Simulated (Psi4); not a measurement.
# Run report: C2H7B, single-point calculation

The run: single-point calculation of C2H7B. Method and program: HF/cc-pVTZ, RHF (Psi4 1.11).

The geometry comes from this level: PBE0-D4/def2-TZVP.

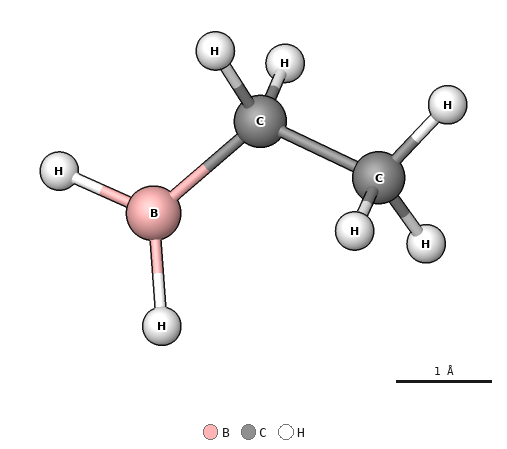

Fig. 1: The structure (ball-and-stick view, seen at a tilt).

Input (c2h7b.py)
```python
import psi4

psi4.set_memory('1600 MB')
psi4.set_num_threads(1)
psi4.set_output_file('run.log', False)

m = psi4.geometry("""
0 1
B     -0.923200     0.854800    -0.729500
C      0.421700     0.293700    -0.199000
C      0.384700    -0.913600     0.727600
H     -1.979600     0.366600    -0.436300
H     -0.919600     1.807100    -1.458300
H      0.950700     1.138100     0.271400
H      1.046800     0.094100    -1.084500
H      1.384300    -1.226700     1.039300
H     -0.190300    -0.697600     1.631400
H     -0.092300    -1.767800     0.240900
symmetry c1
""")

options = {'basis': 'cc-pVTZ', 'reference': 'rhf', 'scf_type': 'df', 'guess': 'modhuckel'}
psi4.set_options(options)

result, w = psi4.energy('hf', molecule=m, return_wfn=True)
print(f'total energy {result:.8f} hartree = {result * 27.211386:.5f} eV')
```

Run on 1 thread of Intel Xeon (Sapphire Rapids), 16 GiB of memory available, shared host.

Command:
```bash
python c2h7b.py
```

What the program printed
```
h
    h
    h

    -----------------------------------------------------------------------

    Memory:     1.5 GiB
    Threads:    1
                ecpint, einsums, f̶o̶r̶t̶e̶, gauxc, gcp, g̶d̶m̶a̶, geometric, g̶p̶u̶_̶d̶f̶c̶c̶,
                i̶n̶t̶e̶g̶r̶a̶t̶o̶r̶x̶x̶, i̶p̶i̶, libefp, m̶d̶i̶, m̶p̶2̶d̶, m̶r̶c̶c̶, ooo,
                o̶p̶e̶n̶f̶e̶r̶m̶i̶o̶n̶p̶s̶i̶4̶, pcmsolver, p̶s̶i̶4̶f̶o̶c̶k̶c̶i̶, p̶s̶i̶x̶a̶s̶,
                p̶y̶e̶i̶n̶s̶u̶m̶s̶, r̶e̶s̶p̶, s̶i̶m̶i̶n̶t̶, s̶n̶s̶m̶p̶2̶,
                v̶2̶r̶d̶m̶_̶c̶a̶s̶s̶c̶f̶

   => Loading Basis Set <=

    Name: CC-PVTZ
    Role: ORBITAL
    Keyword: BASIS

         ---------------------------------------------------------
                                   SCF
                              RHF Reference
                        1 Threads,   1525 MiB Core
         ---------------------------------------------------------

  ==> Geometry <==

    Molecular point group: c1
    Full point group: C1

    Geometry (in Angstrom), charge = 0, multiplicity = 1:

       Center              X                  Y                   Z               Mass
    ------------   -----------------  -----------------  -----------------  -----------------
         B           -0.916414502779     0.814777380367    -0.694253948846    11.009305360000
         C            0.428485497221     0.253677380367    -0.163753948846    12.000000000000
         C            0.391485497221    -0.953622619633     0.762846051154    12.000000000000
         H           -1.972814502779     0.326577380367    -0.401053948846     1.007825032230
         H           -0.912814502779     1.767077380367    -1.423053948846     1.007825032230
         H            0.957485497221     1.098077380367     0.306646051154     1.007825032230
         H            1.053585497221     0.054077380367    -1.049253948846     1.007825032230
         H            1.391085497221    -1.266722619633     1.074546051154     1.007825032230
         H           -0.183514502779    -0.737622619633     1.666646051154     1.007825032230
         H           -0.085514502779    -1.807822619633     0.276146051154     1.007825032230

  Running in c1 symmetry.

  Rotational constants: A =      1.12473  B =      0.28516  C =      0.24779 [cm^-1]
  Rotational constants: A =  33718.56293  B =   8548.75140  C =   7428.52743 [MHz]
  Nuclear repulsion =   68.819287239334315

  Charge       = 0
  Multiplicity = 1
  Electrons    = 24
  Nalpha       = 12
  Nbeta        = 12

  ==> Algorithm <==

  SCF Algorithm Type is DF.
  DIIS enabled.
  MOM disabled.
  Fractional occupation disabled.
  Guess Type is MODHUCKEL.
  Energy threshold   = 1.00e-06
  Density threshold  = 1.00e-06
  Integral threshold = 1.00e-12

  ==> Primary Basis <==

  Basis Set: CC-PVTZ
    Blend: CC-PVTZ
    Number of shells: 72
    Number of basis functions: 188
    Number of Cartesian functions: 210
    Spherical Harmonics?: true
    Max angular momentum: 3

   => Loading Basis Set <=

    Name: (CC-PVTZ AUX)
    Role: JKFIT
    Keyword: DF_BASIS_SCF

  ==> Integral Setup <==

  DFHelper Memory: AOs need 0.125 GiB; user supplied 1.118 GiB.
  SCF_SUBTYPE=INCORE selected. In-core MEM_DF algorithm will be used.
  Using in-core AOs.

  ==> MemDFJK: Density-Fitted J/K Matrices <==

    J tasked:                   Yes
    K tasked:                   Yes
    wK tasked:                   No
    Memory [MiB]:              1144
    Algorithm:                 Core
    Schwarz Cutoff:           1E-12
    Mask sparsity (%):       1.4713
    Fitting Condition:        1E-10

   => Auxiliary Basis Set <=

  Basis Set: (CC-PVTZ AUX)
    Blend: CC-PVTZ-JKFIT
    Number of shells: 145
    Number of basis functions: 447
    Number of Cartesian functions: 533
    Spherical Harmonics?: true
    Max angular momentum: 4

  Minimum eigenvalue in the overlap matrix is 8.0429345534E-04.
  Reciprocal condition number of the overlap matrix is 1.0024328002E-04.
    Using symmetric orthogonalization.

  ==> Pre-Iterations <==

   -------------------------------------------------------
    Irrep   Nso     Nmo     Nalpha   Nbeta   Ndocc  Nsocc
   -------------------------------------------------------
     A        188     188      12      12      12       0
   -------------------------------------------------------
    Total     188     188      12      12      12       0
   -------------------------------------------------------

  ==> Iterations <==

                           Total Energy        Delta E     RMS |[F,P]|

   @DF-RHF iter   1:  -103.49090719988382   -1.03491e+02   7.86414e-03 ADIIS/DIIS
   @DF-RHF iter   2:  -104.39832098802862   -9.07414e-01   2.38890e-03 ADIIS/DIIS
   @DF-RHF iter   3:  -104.49490180466941   -9.65808e-02   8.42944e-04 ADIIS/DIIS
   @DF-RHF iter   4:  -104.50983500432390   -1.49332e-02   1.43691e-04 ADIIS/DIIS
   @DF-RHF iter   5:  -104.51086263058436   -1.02763e-03   3.61111e-05 DIIS
   @DF-RHF iter   6:  -104.51093772626950   -7.50957e-05   8.04749e-06 DIIS
   @DF-RHF iter   7:  -104.51094135954055   -3.63327e-06   1.74746e-06 DIIS
   @DF-RHF iter   8:  -104.51094148133512   -1.21795e-07   4.48948e-07 DIIS
  Energy and wave function converged.

  ==> Post-Iterations <==

    Orbital Energies [Eh]
    ---------------------

    Doubly Occupied:

       1A    -11.212824     2A    -11.202270     3A     -7.595109
       4A     -1.022835     5A     -0.853224     6A     -0.667239
       7A     -0.597092     8A     -0.574812     9A     -0.528443
      10A     -0.486356    11A     -0.458327    12A     -0.448509

    Virtual:

      13A      0.084276    14A      0.144158    15A      0.178990
      16A      0.197308    17A      0.207237    18A      0.225432
      19A      0.231167    20A      0.240025    21A      0.271291
      22A      0.298157    23A      0.352157    24A      0.368791
      25A      0.370247    26A      0.402117    27A      0.405019
      28A      0.452454    29A      0.469998    30A      0.535395
      31A      0.560345    32A      0.561260    33A      0.578226
      34A      0.593599    35A      0.594994    36A      0.634967
      37A      0.642767    38A      0.657052    39A      0.673342
      40A      0.711786    41A      0.711829    42A      0.806347
      43A      0.832604    44A      0.879337    45A      0.911313
      46A      0.932313    47A      0.972158    48A      0.990789
      49A      0.998733    50A      1.071381    51A      1.091263
      52A      1.144353    53A      1.151104    54A      1.182637
      55A      1.203367    56A      1.263522    57A      1.273411
      58A      1.280810    59A      1.307612    60A      1.331959
      61A      1.338299    62A      1.379512    63A      1.402462
      64A      1.404028    65A      1.455401    66A      1.495842
      67A      1.505132    68A      1.519491    69A      1.551553
      70A      1.576288    71A      1.580805    72A      1.629421
      73A      1.657677    74A      1.683468    75A      1.696262
      76A      1.742762    77A      1.773949    78A      1.834029
      79A      1.857713    80A      2.027070    81A      2.074323
      82A      2.153416    83A      2.200202    84A      2.231238
      85A      2.238046    86A      2.265366    87A      2.275195
      88A      2.299599    89A      2.394839    90A      2.496038
      91A      2.612117    92A      2.656312    93A      2.671552
      94A      2.725281    95A      2.739728    96A      2.759077
      97A      2.818731    98A      2.858655    99A      2.966890
     100A      2.981776   101A      2.994994   102A      3.086554
     103A      3.118407   104A      3.152286   105A      3.170107
     106A      3.222371   107A      3.260002   108A      3.303068
     109A      3.319277   110A      3.354053   111A      3.390123
     112A      3.400964   113A      3.446779   114A      3.458286
     115A      3.467546   116A      3.577793   117A      3.579595
     118A      3.629305   119A      3.635446   120A      3.655461
     121A      3.699911   122A      3.724653   123A      3.771123
     124A      3.771708   125A      3.794523   126A      3.846377
     127A      3.873106   128A      3.876149   129A      3.948568
     130A      3.958322   131A      3.972193   132A      3.989751
     133A      4.031916   134A      4.079469   135A      4.108464
     136A      4.146945   137A      4.162004   138A      4.184689
     139A      4.188292   140A      4.213141   141A      4.261108
     142A      4.275478   143A      4.329908   144A      4.353547
     145A      4.364560   146A      4.429316   147A      4.429846
     148A      4.440276   149A      4.459773   150A      4.489388
     151A      4.555046   152A      4.592120   153A      4.598775
     154A      4.658213   155A      4.664838   156A      4.697243
     157A      4.714698   158A      4.755516   159A      4.807390
     160A      4.808887   161A      4.871942   162A      4.977549
     163A      5.053159   164A      5.065160   165A      5.161538
     166A      5.187199   167A      5.196607   168A      5.242624
     169A      5.263808   170A      5.322289   171A      5.366238
     172A      5.384668   173A      5.487943   174A      5.583663
     175A      5.590070   176A      5.696122   177A      5.715343
     178A      5.736511   179A      5.758637   180A      5.815379
     181A      5.851336   182A      5.913039   183A      6.294644
     184A      6.311886   185A      6.343939   186A     10.199970
     187A     13.011081   188A     14.098975

    Final Occupation by Irrep:
              A
    DOCC [    12 ]
    NA   [    12 ]
    NB   [    12 ]

  @DF-RHF Final Energy:  -104.51094148133512

   => Energetics <=

    Nuclear Repulsion Energy =             68.8192872393343151
    One-Electron Energy =                -275.3663718217420637
    Two-Electron Energy =                 102.0361431010726392
    Total Energy =                       -104.5109414813351236

Computation Completed

Properties will be evaluated at   0.000000,   0.000000,   0.000000 [a0]

Properties computed using the SCF density matrix

 Multipole Moments:

 ------------------------------------------------------------------------------------
     Multipole            Electronic (a.u.)      Nuclear  (a.u.)        Total (a.u.)
 ------------------------------------------------------------------------------------

 L = 1.  Multiply by 2.5417464519 to convert [e a0] to [Debye]
 Dipole X            :         -0.9015237            1.1059659            0.2044422
 Dipole Y            :          1.2581083           -1.3079605           -0.0498522
 Dipole Z            :         -1.0312330            1.0845237            0.0532907
 Magnitude           :                                                    0.2170755

 ------------------------------------------------------------------------------------

	total time  =          1 seconds =       0.02 minutes
```

Standard output
```
total energy -104.51094148 hartree = -2843.88757 eV
```

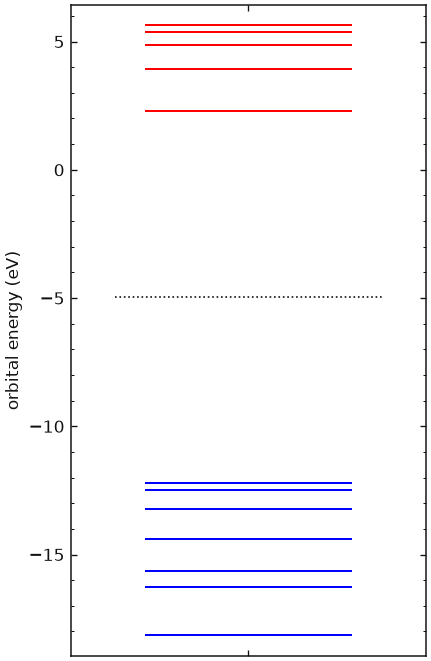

Fig. 2: Orbital energies near the frontier; the dotted line parts filled from empty levels, and levels within 0.02 eV of each other stand side by side. Highest filled −12.20 eV, lowest empty 2.29 eV, 14.49 eV apart.

Results in brief

```json
{"quantity": "outcome", "value": "converged"}
{"quantity": "total energy", "value": "−104.510941 hartree"}
{"quantity": "basis functions", "value": "188"}
{"quantity": "HOMO", "value": "−12.20 eV"}
{"quantity": "LUMO", "value": "2.29 eV"}
{"quantity": "dipole moment", "value": "0.55 D"}
{"quantity": "wall time", "value": "2.6 s"}
{"quantity": "peak memory", "value": "0.34 GiB"}
```
